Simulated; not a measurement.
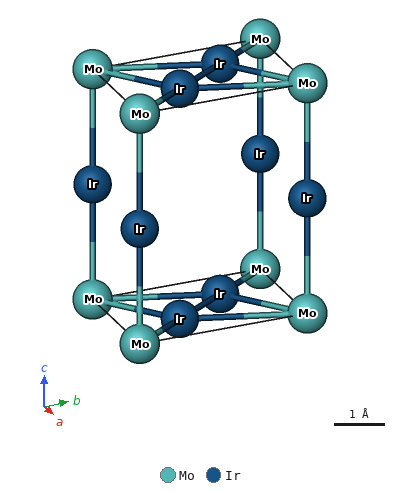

Fig. 1: The structure (ball-and-stick view of the cell of the calculation, seen slightly off an axis).

Single-point calculation, with input and output: MoIr3

The run: single-point calculation of MoIr3 (4 atoms in the cell). Method and program: DFT, PBE, plane waves, PAW, Ueff = 4 eV on Mo f.

The structure was made by swapping elements on the sites of another compound; it need not be a known phase.

## Input
```yaml
crystal:
  lattice:
    - [4.5309627829, 0.0, 0.0]
    - [-2.2654813914, 3.9239288736, 0.0]
    - [0.0, 0.0, 4.7184778216]
  atoms:
    - { symbol: Mo, position: [0.0, 0.0, 0.0] }
    - { symbol: Ir, position: [0.0, 0.0, 0.5] }
    - { symbol: Ir, position: [0.3333333333, 0.6666666667, 0.0] }
    - { symbol: Ir, position: [0.6666666667, 0.3333333333, 0.0] }
basis:
  ecutwfc: 420
kpoints:
  mp_grid: { grid: [12, 12, 10] }
hamiltonian:
  xc: pbe
  hubbard: { sites: [{ species: Mo, l: f, u_eff: 4.0 }] }
scf:
  occupations: { method: gaussian, width: 0.1 }
  max_iter: 100
output:
  forces: true
  eigenvalues: true
  stress: true
```

Command:
```bash
dft run input.yaml --threads 1 --pin off --max-ram 2560MiB --backend cpu --events-out ev --progress --plain --runs-dir out
```

## Log
```
Error: inconsistent input (hamiltonian.hubbard.sites[].l, hamiltonian.hubbard.sites[].shell): the file of Mo doesn't list 4f, and it can't be added: PBE doesn't bind the shell 4f of the free atom, whose level lies at +1.05 eV. Type an atom or ion with it (hamiltonian.pseudopotentials.projection_atoms), take another file or name another shell
```

## Outcome

```tsv
quantity	value
outcome	refused by the program
space group (tolerance 0.01 Å)	P6/mmm (191)
hardware	1 thread of Arm Neoverse V2, 24 GiB of memory available, shared host
```

## What went wrong

This input holds a deliberate fault: a U on a shell that isn't there (`hamiltonian.hubbard`). The program refused the input: “inconsistent input (hamiltonian.hubbard.sites[].l, hamiltonian.hubbard.sites[].shell): the file of Mo doesn't list 4f, and it can't be added: PBE doesn't bind the shell 4f of the free atom, whose level lies at +1.05 eV …”

The run behind this (4 atoms in its input) lasted 0.14 s of wall time on one thread of Arm Neoverse V2. The machine was shared with other jobs. The program was a development build.
